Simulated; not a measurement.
**BH3O···HF: density, localisation and related maps**

Input file:

```
crystal:
  periodic: [false, false, false]
  atoms:
    - { symbol: B, position_ang: [0.0, 0.0, 0.0] }
    - { symbol: H, position_ang: [0.0, 0.0, 1.54] }
    - { symbol: O, position_ang: [1.2211, 0.0, -0.705] }
    - { symbol: H, position_ang: [1.5209, -0.9519, -0.8599] }
    - { symbol: H, position_ang: [-1.0305, 0.0, -0.595] }
    - { symbol: F, position_ang: [0.0726, 1.5356, 0.5108] }
    - { symbol: H, position_ang: [0.041, 0.8666, 1.4996] }
basis:
  gaussian: { orbitals: def2-mTZVP }
hamiltonian:
  xc: blyp
  dispersion: d4
relax:
  f_tol: 0.15
  max_steps: 25
  restrain:
    - { distance: [0, 5], at: 2.52, k: 30.0 }
    - { distance: [6, 1], at: 1.86, k: 30.0 }
    - { distance: [0, 1], at: 1.19, k: 30.0 }
    - { distance: [6, 5], at: 0.92, k: 30.0 }
output:
  orbitals: {}
```

Command:

```sh
dft run input.yaml --threads 1 --pin off --max-ram 2048MiB --backend cpu --events-out ev --progress --plain --runs-dir out
```

The fields are those of the run's last geometry, not of the input's.

Not at a stationary point (largest force 0.6 eV/Å).

Computed with RKS BLYP-D4/def2-mTZVP.

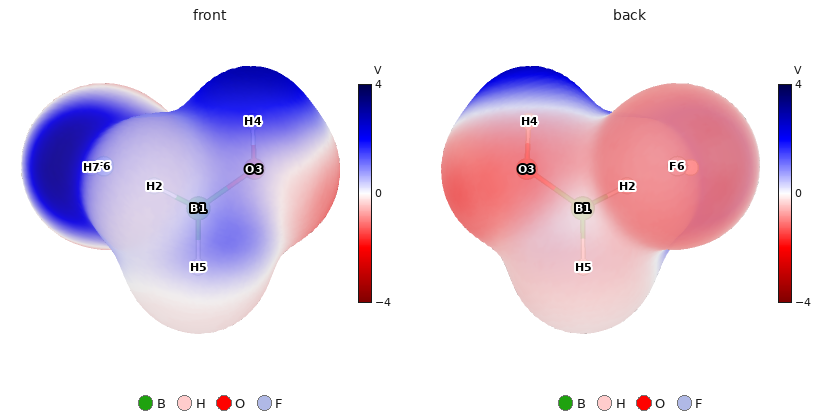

Figure 1. The electrostatic potential painted on the density surface at 0.002 e/bohr³, seen from the front and from behind; the colour scale runs from red (negative) to blue (positive).

Q: Where is the surface potential most negative and most positive?

A: The most negative region (about −1.2 V, or −28 kcal/mol for a unit charge) lies over O3, the most positive (about +3.0 V, or +69 kcal/mol for a unit charge) over H7. O3 is a likely acceptor of a hydrogen bond.

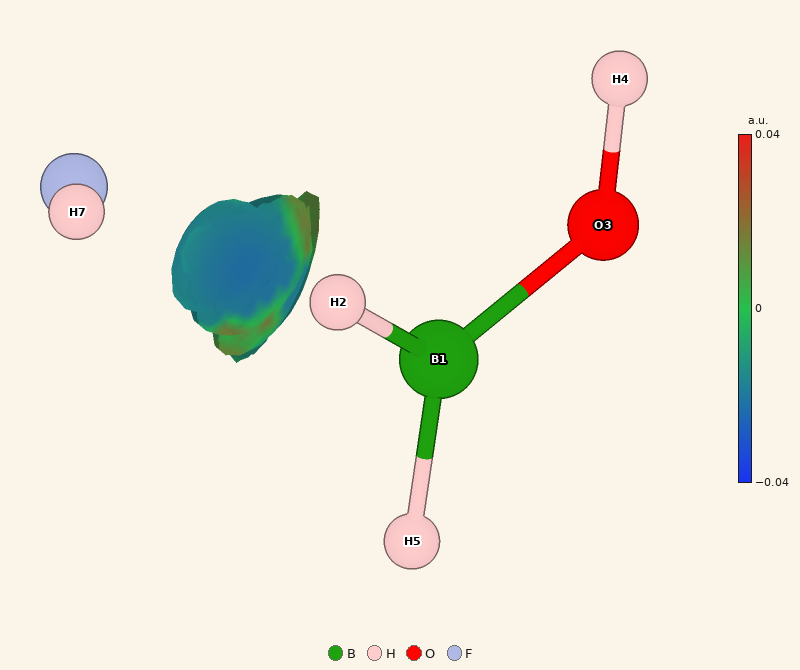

Figure 2. Non-covalent interaction (NCI) plot: the surface where the reduced density gradient is 0.5, for densities under 0.05 a.u., coloured by sign(λ₂)ρ; seen across its widest extent.

Q: Which non-covalent interactions does the plot reveal?

A: H7···B1 (2.3 Å): an attractive contact (blue).

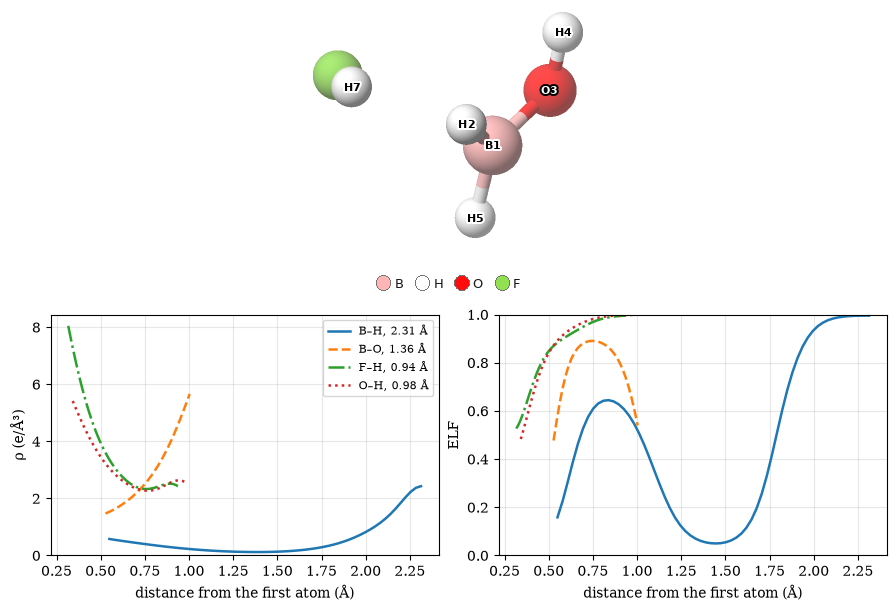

Figure 3. Total electron density and electron localisation function along straight lines between neighbouring atoms. The curves leave out the atomic cores. The structure is drawn too.

Q: What can be read from the curves?

A: B1···H7 (2.31 Å): the density falls to about 0.12 e/Å³ on the way; the ELF dips to about 0.05 between them.
B–O (1.36 Å): ρ at the midpoint is about 2.1 e/Å³; the ELF peaks at about 0.90 between the atoms: a short, strongly polar bond.
F–H (0.94 Å): ρ at the midpoint is about 4.4 e/Å³; the ELF climbs to about 1 towards the hydrogen, as it does in any bond to H: a covalent bond by its length.
O–H (0.98 Å): ρ at the midpoint is about 3.6 e/Å³; the ELF climbs to about 1 towards the hydrogen: a covalent bond by its length.

The BLYP-D4/def2-mTZVP relaxation behind this (7 atoms in its input) needed 17 s of wall time on one thread of Arm Neoverse V2, with a peak memory of 0.13 GiB. The host was shared with other jobs. The program was a development build.
